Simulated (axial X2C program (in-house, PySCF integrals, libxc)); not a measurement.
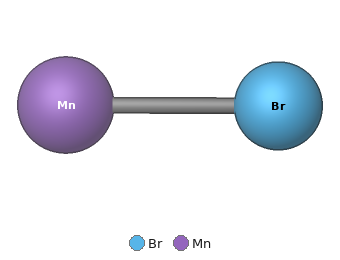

*The molecule at the reference distance of 2.556 Å.*

# Relativistic diatomic calculation, with input and output: BrMn⁻

- system: BrMn⁻, single determinant with M_S = 5/2 and |Λ| = 0.
- method: PBE0, spin-free X2C-1e, Br dyall-acv3z, Mn dyall-acv3z (cores contracted) (axial X2C program (in-house, PySCF integrals, libxc))

### Input file
```
{"zs": [35, 25], "q": -1, "bas": ["dyall-acv3z", "dyall-acv3z"], "levels": ["PBE0", "HF", "BP86"], "cc": true, "r0": 2.33, "thr": -2.0, "nmax": 90, "npts": 10, "nst": 2, "ntry": 6}
```

The line is the task of a batch: nuclear charges, charge, bases, the levels to run, a first guess of the distance and further settings. This report covers PBE0 without spin-orbit coupling. The log is that of the reference distance 2.556 Å, started from orbitals converged before.

The run was one of a batch that the task file lists, launched with:
```bash
python <driver script> task.json out
```

### The program's output
```
spin-free X2C-1e  PBE0
basis functions 242  fitting functions 1305  grid points 5802
iter        total energy     max residual
   1      -3764.537806837     9.55e-05
   2      -3764.537806976     7.45e-05
   3      -3764.537807043     3.03e-05
   4      -3764.537807064     2.42e-05
   5      -3764.537807068     6.37e-06
converged
one-electron -5593.48066643  Coulomb 1793.06958471  exact exchange -35.68235876  xc functional -109.59853699  nuclear repulsion 181.15417040
```

### The points of the curve

| R (Å) | E (hartree) | dipole (D; origin at the first atom, positive when the second is positive) | highest filled (eV) | lowest empty (eV) |
| --- | --- | --- | --- | --- |
| 2.403 | −3764.536127 | −8.86 | 0.20 | 1.86 |
| 2.479 | −3764.537548 | −8.67 | 0.13 | 1.87 |
| 2.556 | −3764.537807 | −8.46 | 0.07 | 1.87 |
| 2.646 | −3764.537085 | −8.19 | −0.02 | 1.87 |
| 2.735 | −3764.535633 | −7.89 | −0.11 | 1.87 |

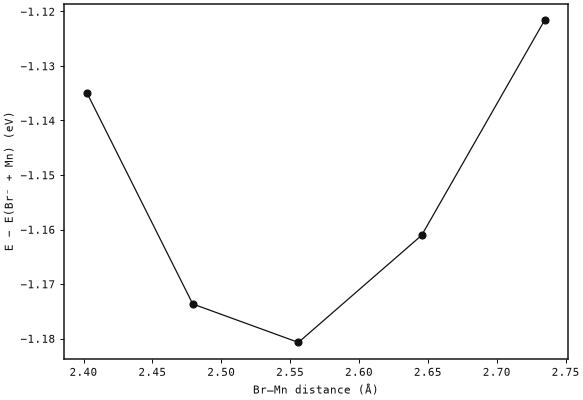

*Energy at 5 bond lengths, for one set of occupations held fixed; the line joins the points.*

A polynomial of degree 3 through 5 points gives rₑ = 2.538 Å, ωₑ = 186.0 cm⁻¹ and Bₑ = 0.08081 cm⁻¹. The minimum lies 1.18 eV below Br⁻ + Mn, each computed as one determinant at the same level.

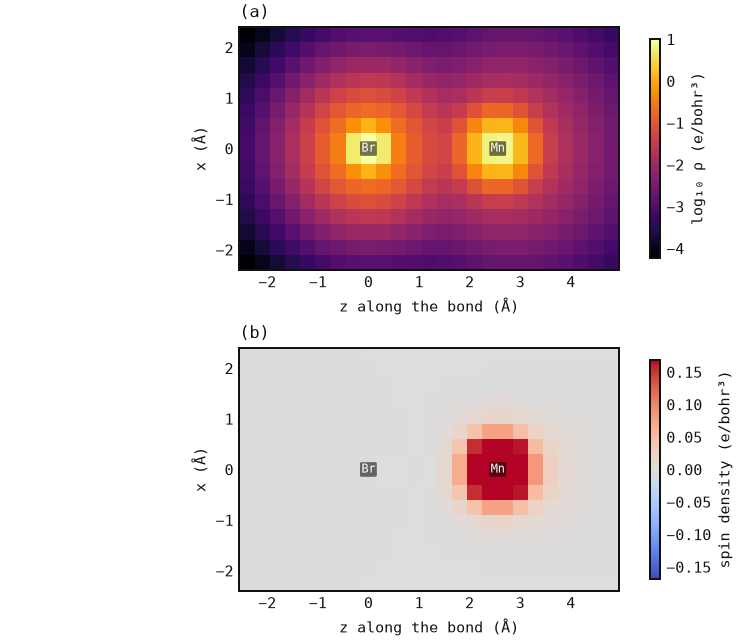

*(a) electron density on a logarithmic scale; (b) spin density, in a plane that holds the axis, at 2.56 Å, on points 0.3 Å apart (one half computed, the other mirrored); the structure near the nuclei is finer than these points.*

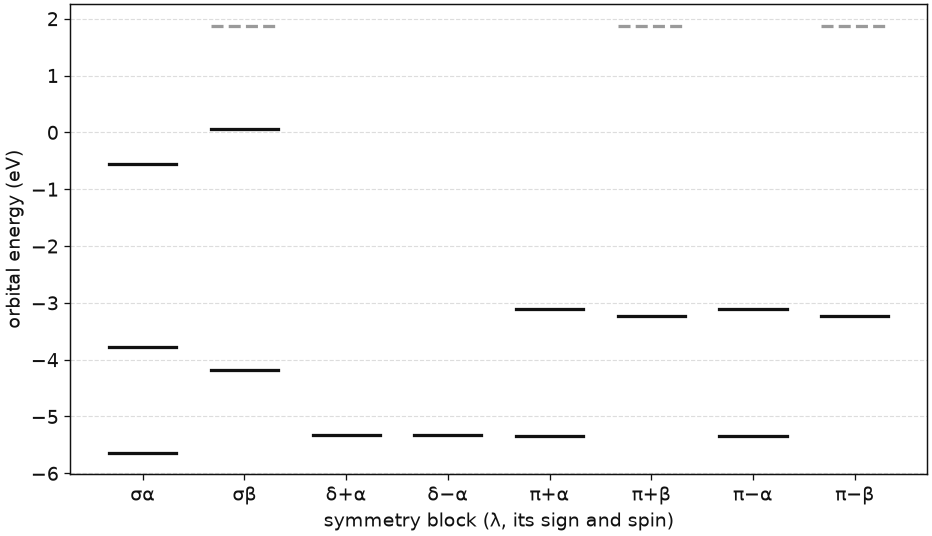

*Orbital energies near the frontier at 2.56 Å, filled (solid) and empty (dashed); a label such as π−α means λ = −1 and α spin.*

The highest filled orbital (σβ; 66 % Mn s, 11 % Mn p) lies at 0.07 eV, the lowest empty one (σβ; 96 % Mn p, 3 % Mn s) at 1.87 eV. A filled level above zero is held only by the finite basis .

### Results in brief

```
                    quantity                                                                 value
                     outcome                             converged; a filled level lies above zero
              bond length rₑ                                                               2.538 Å
                          ωₑ                                                            186.0 cm⁻¹
       energy at the minimum                                                   −3764.53783 hartree
   depth below the fragments                                                               1.18 eV
largest ⟨S²⟩ along the curve                                                                  8.80
                    hardware  1 thread of Arm Neoverse V1, 24 GiB of memory available, shared host
                   wall time                                                                 9.7 s
                 peak memory                                                               1.1 GiB
```

### Notes

The highest filled level (PBE0, up to 0.20 eV) lies above zero. That is common for anions, where the functional's self-interaction leaves the outer electrons unbound; only the finite basis holds them, so such levels depend on it. Caveats: 5 of the 10 points asked for were kept.
